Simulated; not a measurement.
**SiH2OF (SMILES O[SiH]F): levels of theory compared**

Aim: a comparison of 6 runs (U-r2SCAN/STO-3G, U-revPBE/STO-3G, UB2PLYP/STO-3G, UBHLYP/STO-3G, UBLYP/STO-3G, UPBE0/STO-3G) of SiH2OF. 

The calculation is run with an electronic-structure code.

65 further runs of the same task are left out: 5 that didn't finish, 60 set aside as unsound or not needed.

### 1 The molecule

The species is SiH2OF (5 atoms), meant as a doublet with charge 0. As SMILES, `O[SiH]F`. The Si2–O1 distance was set to 2.455 Å, away from the relaxed value.

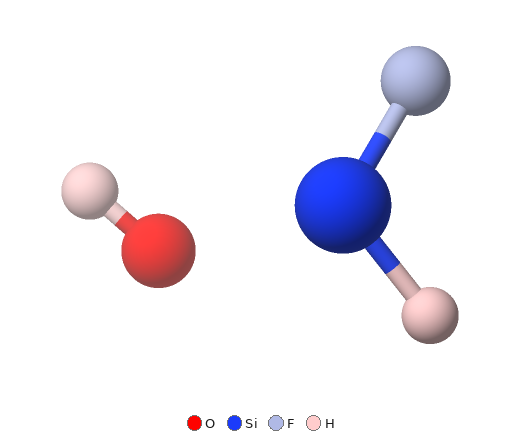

Viewed from a chosen angle; oxygen red, silicon blue, fluorine light blue, hydrogen pink.

### 2 The energy at U-r2SCAN/STO-3G (run 1)

molecule.yaml reads:

```yaml
basis:
  gaussian:
    orbitals: STO-3G
crystal:
  periodic: [false, false, false]
  atoms:
    - {symbol: O, position_ang: [-1.064772, -1.449778, -0.661019]}
    - {symbol: Si, position_ang: [0.283900, 0.245700, 0.493100]}
    - {symbol: F, position_ang: [0.207000, 1.646500, -0.283100]}
    - {symbol: H, position_ang: [-2.014072, -1.330278, -0.722719]}
    - {symbol: H, position_ang: [1.688800, -0.242600, 0.404400]}
accuracy: high
hamiltonian:
  xc: {name: r2SCAN}
magnetization:
  spin_polarized: true
  initial_magnetization: 1
```

Run with:

```bash
$ dft run molecule.yaml --threads 1 --pin off --max-ram 2610MiB --events-out events.jsonl --progress --plain --runs-dir runs
```

Output:

```text
Warning: RAYON_NUM_THREADS=1 ignored (pool sized by the plan → 1); use --threads N
Functional definition: r2SCAN
  name "r2SCAN"
  parameter k0 = 0.174
  parameter k1 = 0.065
  parameter a1 = 4.9479
  exchange = r2scan_x(k0 = k0, k1 = k1, a1 = a1)
  correlation = r2scan_c
364 factors; integrals over basis functions are off by at most 3.3e-8 eV
mean field evaluation 1: about -12502.4053 eV, gradient 2.2e1 eV
mean field evaluation 2: about -12383.7326 eV, gradient 7.0e1 eV
mean field evaluation 4: about -12503.8355 eV, gradient 1.8e1 eV
mean field evaluation 8: about -12506.1100 eV, gradient 1.4e1 eV
mean field evaluation 16: about -12508.7006 eV, gradient 3.5e-8 eV
mean field -12508.70056770 eV, -459.6862671610 hartree, gradient 3.4e-8 eV, S^2 0.783936; 3 other end points of the search recorded, 0 dependent functions left out
reference -12508.70056848 eV, -459.6862671900 hartree; 17, 16 occupied and 4, 5 virtual orbitals, 364 factors
Total energy: -12508.70056848 eV, -459.6862671900 hartree
```

It took 6.3 s on 1 thread of Arm Neoverse V1, shared host; peak memory 0.24 GiB.

### 3 The energy at U-revPBE/STO-3G (run 2)

Changes to molecule.yaml since step 2:

```diff
@@ -1,4 +1 @@
-basis:
-  gaussian:
-    orbitals: STO-3G
 crystal:
@@ -11,5 +8,8 @@
     - {symbol: H, position_ang: [1.688800, -0.242600, 0.404400]}
+basis:
+  gaussian:
+    orbitals: STO-3G
+hamiltonian:
+  xc: {name: revPBE}
 accuracy: high
-hamiltonian:
-  xc: {name: r2SCAN}
 magnetization:
```

Run with:

```bash
$ dft run molecule.yaml --threads 1 --pin off --max-ram 2610MiB --events-out events.jsonl --progress --plain --runs-dir runs
```

Output:

```text
Warning: RAYON_NUM_THREADS=1 ignored (pool sized by the plan → 1); use --threads N
Functional definition: revPBE
  name "revPBE"
  parameter kappa = 1.245
  parameter beta = 0.06672455060314922
  exchange = pbe_x(kappa = kappa, mu = beta*pi^2/3)
  correlation = pbe_c(beta = beta)
364 factors; integrals over basis functions are off by at most 3.3e-8 eV
mean field evaluation 1: about -12501.6834 eV, gradient 2.2e1 eV
mean field evaluation 2: about -12377.4242 eV, gradient 7.5e1 eV
mean field evaluation 4: about -12504.5374 eV, gradient 1.6e1 eV
mean field evaluation 8: about -12507.9206 eV, gradient 2.2e0 eV
mean field evaluation 16: about -12507.9372 eV, gradient 1.3e-3 eV
mean field evaluation 32: about -12507.0665 eV, gradient 4.2e0 eV
mean field -12507.93716533 eV, -459.6582126414 hartree, gradient 3.0e-8 eV, S^2 0.763591; 3 other end points of the search recorded, 0 dependent functions left out
reference -12507.93716755 eV, -459.6582127231 hartree; 17, 16 occupied and 4, 5 virtual orbitals, 364 factors
Total energy: -12507.93716755 eV, -459.6582127231 hartree
```

Run time: 2.4 s. Hardware: 1 thread of Arm Neoverse V1, shared host; peak memory 0.13 GiB.

Runs 3 to 5 aren't shown in full; the table further down has their settings and results.

### 4 A single-point energy at UPBE0/STO-3G (run 6)

Changes to molecule.yaml since step 3:

```diff
@@ -1 +1,4 @@
+basis:
+  gaussian:
+    orbitals: STO-3G
 crystal:
@@ -8,8 +11,2 @@
     - {symbol: H, position_ang: [1.688800, -0.242600, 0.404400]}
-basis:
-  gaussian:
-    orbitals: STO-3G
-hamiltonian:
-  xc: {name: revPBE}
-accuracy: high
 magnetization:
@@ -17 +14,4 @@
   initial_magnetization: 1
+hamiltonian:
+  xc: pbe0
+accuracy: high
```

Run with:

```bash
$ dft run molecule.yaml --threads 1 --pin off --max-ram 2610MiB --events-out events.jsonl --progress --plain --runs-dir runs
```

Output:

```text
Warning: RAYON_NUM_THREADS=1 ignored (pool sized by the plan → 1); use --threads N
Functional definition: PBE0
  name "PBE0"
  parameter a = 0.25
  parameter kappa = 0.804
[... 1 set-up line as earlier in the session ...]
  exchange = (1 - a)*pbe_x(kappa = kappa, mu = beta*pi^2/3) + a*exact_x
[... 1 set-up line as earlier in the session ...]
364 factors; integrals over basis functions are off by at most 3.3e-8 eV
mean field evaluation 1: about -12496.3959 eV, gradient 2.3e1 eV
mean field evaluation 2: about -12389.1005 eV, gradient 7.7e1 eV
mean field evaluation 4: about -12501.1483 eV, gradient 1.1e1 eV
mean field evaluation 8: about -12503.1789 eV, gradient 1.1e0 eV
mean field evaluation 16: about -12503.1926 eV, gradient 2.7e-3 eV
mean field evaluation 32: about -12503.1465 eV, gradient 1.7e0 eV
mean field -12503.19261189 eV, -459.4838535187 hartree, gradient 9.0e-9 eV, S^2 0.814751; 2 other end points of the search recorded, 0 dependent functions left out
reference -12503.19261324 eV, -459.4838535682 hartree; 17, 16 occupied and 4, 5 virtual orbitals, 364 factors
Total energy: -12503.19261324 eV, -459.4838535682 hartree
```

Run time: 2.5 s. Hardware: 1 thread of Arm Neoverse V1, shared host; peak memory 0.13 GiB.

### 5 The series

| run | level | frozen core orbitals | energy (Eh) | ⟨S²⟩ | wall time |
| --- | --- | --- | --- | --- | --- |
| 1 | U-r2SCAN/STO-3G | – | -459.686267 | 0.784 | 6.3 s |
| 2 | U-revPBE/STO-3G | – | -459.658213 | 0.764 | 2.4 s |
| 3 | UB2PLYP/STO-3G | 7 | -459.400951 | 0.859 | 5.1 s |
| 4 | UBHLYP/STO-3G | – | -459.702924 | 0.847 | 2.4 s |
| 5 | UBLYP/STO-3G | – | -459.676612 | 0.762 | 2.3 s |
| 6 | UPBE0/STO-3G | – | -459.483854 | 0.815 | 2.5 s |

### 6 Summary of results

```
           quantity          value
run 6: total energy  -459.48385 Eh
        run 6: ⟨S²⟩          0.815
```

Totals of different functionals can't be ranked against each other. In runs 1, 2, 3, 4, 5, 6 the basis is minimal, so the values are rough. Spin contamination of the reference: run 3 ⟨S²⟩ = 0.86. All runs together took 21 s, the longest 6.3 s.
